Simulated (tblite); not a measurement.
# Ge2Cl6O ((Cl3Ge)2O), step by step

Wanted: energy and forces (GFN2-xTB), then energy and forces (GFN2-xTB), then energy and gradient (GFN2-xTB) of Ge2Cl6O ((Cl3Ge)2O). The setting varied is the electronic temperature. 

The calculation is run with tblite 0.8.0.

5 further runs of the same task are left out: 5 set aside as unsound or not needed.

### 1 The molecule

The species is Ge2Cl6O (9 atoms), meant as a singlet with charge 0. Geometry: a GFN2-xTB relaxation, a rough one for these elements and not checked as a minimum.

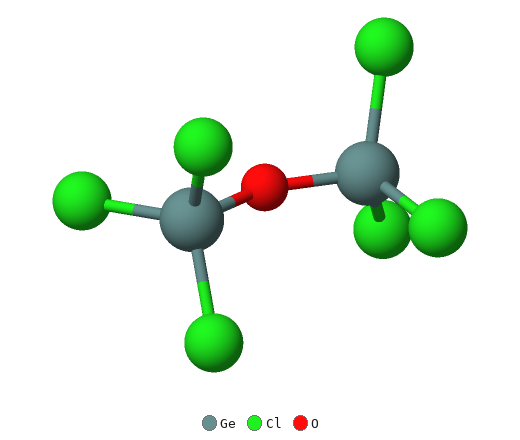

The structure, seen from a chosen angle (germanium teal, chlorine green, oxygen red).

### 2 Energy and forces at GFN2-xTB (electronic temperature 50 K) (run 1)

script.py

```python
import json
import numpy as np
from ase import Atoms
from ase.units import Bohr
from tblite.ase import TBLite
from ase.units import kcal, mol as mol_
from ase.units import Debye

molecule = Atoms(["Ge", "Cl", "Cl", "Cl", "O", "Ge", "Cl", "Cl", "Cl"], positions=Bohr * np.array([
    [-1.850703, 0.665807, 2.486294],
    [-3.192390, -2.642801, 4.199425],
    [-4.716870, 3.298970, 1.788626],
    [1.209538, 2.240686, 4.473643],
    [-0.816305, -0.250748, -0.507467],
    [1.716306, -0.704547, -2.567269],
    [3.563135, 2.779806, -3.018346],
    [-0.027514, -1.951293, -5.883587],
    [4.114841, -3.435862, -0.971319],
]))
start = molecule.get_positions()

molecule.calc = TBLite(method="GFN2-xTB", electronic_temperature=50)
print(f"E: {molecule.get_potential_energy() / (kcal / mol_):.6f} kcal/mol")
print(f"Dipole: {np.linalg.norm(molecule.get_dipole_moment()) / Debye:.4f} D")
print("Charges:", np.round(molecule.get_charges(), 4))
print("Forces (eV/angstrom):")
for a, F in zip(molecule, molecule.get_forces()):
    print(f"{a.symbol:<2} {F[0]:11.6f} {F[1]:11.6f} {F[2]:11.6f}")
json.dump(dict(energy=molecule.get_potential_energy(), forces=molecule.get_forces().tolist(), dipole=molecule.get_dipole_moment().tolist(), charges=molecule.get_charges().tolist(),
               symbols=molecule.get_chemical_symbols(), start=start.tolist(), final=molecule.positions.tolist()), open("results.json", "w"))
```

Started as:

```
$ python script.py
```

The program printed:

```text
------------------------------------------------------------
  cycle        total energy    energy error   density error
------------------------------------------------------------
      1     -35.28251731308  -3.5310697E+01   4.5952800E-01
      2     -35.08618686487   1.9633045E-01   4.9074368E-01
      3     -35.54034664747  -4.5415978E-01   3.0248975E-01
      4     -35.58051119961  -4.0164552E-02   3.9441182E-02
      5     -35.58195374814  -1.4425485E-03   7.0638073E-03
      6     -35.58212284481  -1.6909667E-04   4.3205468E-03
      7     -35.58212999733  -7.1525260E-06   3.0295876E-03
      8     -35.58210728219   2.2715144E-05   2.4892264E-03
      9     -35.58215211153  -4.4829338E-05   1.2032922E-03
     10     -35.58215860374  -6.4922167E-06   4.0003348E-04
     11     -35.58215869599  -9.2251973E-08   6.0524050E-04
     12     -35.58215908417  -3.8817245E-07   2.4981074E-04
     13     -35.58215929781  -2.1364409E-07   5.6520484E-05
     14     -35.58215930500  -7.1880777E-09   2.5503029E-05
     15     -35.58215930735  -2.3505180E-09   9.4745791E-06
------------------------------------------------------------

 total:                                   0.074 sec
E: -22328.142067 kcal/mol
Dipole: 0.3415 D
Charges: [ 0.3974 -0.0564 -0.0533 -0.0701 -0.4343  0.3976 -0.0649 -0.0511 -0.0651]
Forces (eV/angstrom):
Ge   -0.002666   -0.018939    0.008346
Cl    0.003444    0.009382   -0.004961
Cl    0.001538    0.003696    0.000802
Cl   -0.002072    0.001696   -0.000756
O    -0.001434    0.004650    0.000267
Ge    0.013416    0.000790   -0.006376
Cl   -0.003883   -0.003726    0.001684
Cl   -0.002404   -0.002579   -0.001115
Cl   -0.005940    0.005029    0.002108
```

It took 0.47 s on 1 thread of Intel Xeon at 2.50GHz (Skylake/Cascade Lake), shared host; peak memory 0.11 GiB.

### 3 Energy and gradient at GFN2-xTB (run 2)

script.py

```python
import json
import numpy as np
from ase import Atoms
from ase.units import Bohr
from tblite.ase import TBLite
from ase.units import Hartree
from ase.units import Debye

mol = Atoms(["Ge", "Cl", "Cl", "Cl", "O", "Ge", "Cl", "Cl", "Cl"], positions=Bohr * np.array([
    [-1.850703, 0.665807, 2.486294],
    [-3.192390, -2.642801, 4.199425],
    [-4.716870, 3.298970, 1.788626],
    [1.209538, 2.240686, 4.473643],
    [-0.816305, -0.250748, -0.507467],
    [1.716306, -0.704547, -2.567269],
    [3.563135, 2.779806, -3.018346],
    [-0.027514, -1.951293, -5.883587],
    [4.114841, -3.435862, -0.971319],
]))
start = mol.get_positions()

mol.calc = TBLite(method="GFN2-xTB", charge=0, electronic_temperature=300)
print(f"E: {mol.get_potential_energy() / Hartree:.6f} Eh")
print(f"Dipole: {np.linalg.norm(mol.get_dipole_moment()) / Debye:.4f} D")
for a, q in zip(mol, mol.get_charges()):
    print(f"{a.symbol}{a.index + 1} {q:+.4f}")
print("Forces (eV/angstrom):")
for a, F in zip(mol, mol.get_forces()):
    print(f"{a.symbol:<2} {F[0]:11.6f} {F[1]:11.6f} {F[2]:11.6f}")
json.dump(dict(energy=mol.get_potential_energy(), forces=mol.get_forces().tolist(), dipole=mol.get_dipole_moment().tolist(), charges=mol.get_charges().tolist(),
               symbols=mol.get_chemical_symbols(), start=start.tolist(), final=mol.positions.tolist()), open("results.json", "w"))
```

Started as:

```
$ python script.py
```

The program printed:

```text
------------------------------------------------------------
  cycle        total energy    energy error   density error
------------------------------------------------------------
      1     -35.28251731308  -3.5310697E+01   4.5952800E-01
      2     -35.08618686487   1.9633045E-01   4.9074368E-01
      3     -35.54034664747  -4.5415978E-01   3.0248975E-01
      4     -35.58051119961  -4.0164552E-02   3.9441182E-02
      5     -35.58195374814  -1.4425485E-03   7.0638073E-03
      6     -35.58212284481  -1.6909667E-04   4.3205468E-03
      7     -35.58212999733  -7.1525260E-06   3.0295876E-03
      8     -35.58210728219   2.2715144E-05   2.4892264E-03
      9     -35.58215211153  -4.4829338E-05   1.2032922E-03
     10     -35.58215860374  -6.4922167E-06   4.0003348E-04
     11     -35.58215869599  -9.2251973E-08   6.0524050E-04
     12     -35.58215908417  -3.8817245E-07   2.4981074E-04
     13     -35.58215929781  -2.1364409E-07   5.6520484E-05
     14     -35.58215930500  -7.1880777E-09   2.5503029E-05
     15     -35.58215930735  -2.3505180E-09   9.4745791E-06
------------------------------------------------------------

 total:                                   0.071 sec
E: -35.582159 Eh
Dipole: 0.3415 D
Ge1 +0.3974
Cl2 -0.0564
Cl3 -0.0533
Cl4 -0.0701
O5 -0.4343
Ge6 +0.3976
Cl7 -0.0649
Cl8 -0.0511
Cl9 -0.0651
Forces (eV/angstrom):
Ge   -0.002666   -0.018939    0.008346
Cl    0.003444    0.009382   -0.004961
Cl    0.001538    0.003696    0.000802
Cl   -0.002072    0.001696   -0.000756
O    -0.001434    0.004650    0.000267
Ge    0.013416    0.000790   -0.006376
Cl   -0.003883   -0.003726    0.001684
Cl   -0.002404   -0.002579   -0.001115
Cl   -0.005940    0.005029    0.002108
```

It took 0.47 s on 1 thread of Intel Xeon at 2.50GHz (Skylake/Cascade Lake), shared host; peak memory 0.11 GiB.

### 4 Energy and forces at GFN2-xTB (electronic temperature 1000 K) (run 3)

calc.py

```python
"""GFN2-xTB energy and gradient with ASE"""
import json
import numpy as np
from ase import Atoms
from ase.units import Bohr
from tblite.ase import TBLite
from ase.units import Hartree
from ase.units import Debye

molecule = Atoms(["Ge", "Cl", "Cl", "Cl", "O", "Ge", "Cl", "Cl", "Cl"], positions=Bohr * np.array([
    [-1.850703, 0.665807, 2.486294],
    [-3.192390, -2.642801, 4.199425],
    [-4.716870, 3.298970, 1.788626],
    [1.209538, 2.240686, 4.473643],
    [-0.816305, -0.250748, -0.507467],
    [1.716306, -0.704547, -2.567269],
    [3.563135, 2.779806, -3.018346],
    [-0.027514, -1.951293, -5.883587],
    [4.114841, -3.435862, -0.971319],
]))
start = molecule.get_positions()

molecule.calc = TBLite(method="GFN2-xTB", charge=0, electronic_temperature=1000)
print(f"Potential energy: {molecule.get_potential_energy() / Hartree:.6f} Eh")
print(f"Dipole: {np.linalg.norm(molecule.get_dipole_moment()) / Debye:.4f} D")
for a, q in zip(molecule, molecule.get_charges()):
    print(f"{a.symbol}{a.index + 1} {q:+.4f}")
print("Forces (eV/angstrom):")
for a, F in zip(molecule, molecule.get_forces()):
    print(f"{a.symbol:<2} {F[0]:11.6f} {F[1]:11.6f} {F[2]:11.6f}")
json.dump(dict(energy=molecule.get_potential_energy(), forces=molecule.get_forces().tolist(), dipole=molecule.get_dipole_moment().tolist(), charges=molecule.get_charges().tolist(),
               symbols=molecule.get_chemical_symbols(), start=start.tolist(), final=molecule.positions.tolist()), open("results.json", "w"))
```

Started as:

```
$ python calc.py
```

The program printed:

```text
------------------------------------------------------------
  cycle        total energy    energy error   density error
------------------------------------------------------------
      1     -35.28251731308  -3.5310697E+01   4.5952800E-01
      2     -35.08618686487   1.9633045E-01   4.9074368E-01
      3     -35.54034664747  -4.5415978E-01   3.0248975E-01
      4     -35.58051119961  -4.0164552E-02   3.9441182E-02
      5     -35.58195374814  -1.4425485E-03   7.0638073E-03
      6     -35.58212284481  -1.6909667E-04   4.3205468E-03
      7     -35.58212999733  -7.1525260E-06   3.0295876E-03
      8     -35.58210728219   2.2715144E-05   2.4892264E-03
      9     -35.58215211153  -4.4829338E-05   1.2032922E-03
     10     -35.58215860374  -6.4922167E-06   4.0003348E-04
     11     -35.58215869599  -9.2251938E-08   6.0524050E-04
     12     -35.58215908417  -3.8817247E-07   2.4981074E-04
     13     -35.58215929781  -2.1364410E-07   5.6520484E-05
     14     -35.58215930500  -7.1880848E-09   2.5503029E-05
     15     -35.58215930735  -2.3504896E-09   9.4745791E-06
------------------------------------------------------------

 total:                                   0.073 sec
Potential energy: -35.582159 Eh
Dipole: 0.3415 D
Ge1 +0.3974
Cl2 -0.0564
Cl3 -0.0533
Cl4 -0.0701
O5 -0.4343
Ge6 +0.3976
Cl7 -0.0649
Cl8 -0.0511
Cl9 -0.0651
Forces (eV/angstrom):
Ge   -0.002666   -0.018939    0.008346
Cl    0.003444    0.009382   -0.004961
Cl    0.001538    0.003696    0.000802
Cl   -0.002072    0.001696   -0.000756
O    -0.001434    0.004650    0.000267
Ge    0.013416    0.000790   -0.006376
Cl   -0.003883   -0.003726    0.001684
Cl   -0.002404   -0.002579   -0.001115
Cl   -0.005940    0.005029    0.002108
```

It took 0.46 s on 1 thread of Intel Xeon at 2.50GHz (Skylake/Cascade Lake), shared host; peak memory 0.11 GiB.

### 5 Outcome

| quantity | value |
| --- | --- |
| run 1, GFN2-xTB: total energy | -35.58216 Eh |
| run 1, GFN2-xTB: dipole moment | 0.34 D |
| run 1, GFN2-xTB: largest force on an atom | 0.021 eV/Å |

**Reading.** Mulliken charges (run 2, GFN2-xTB) run from -0.43 on O5 to +0.40 on Ge6.
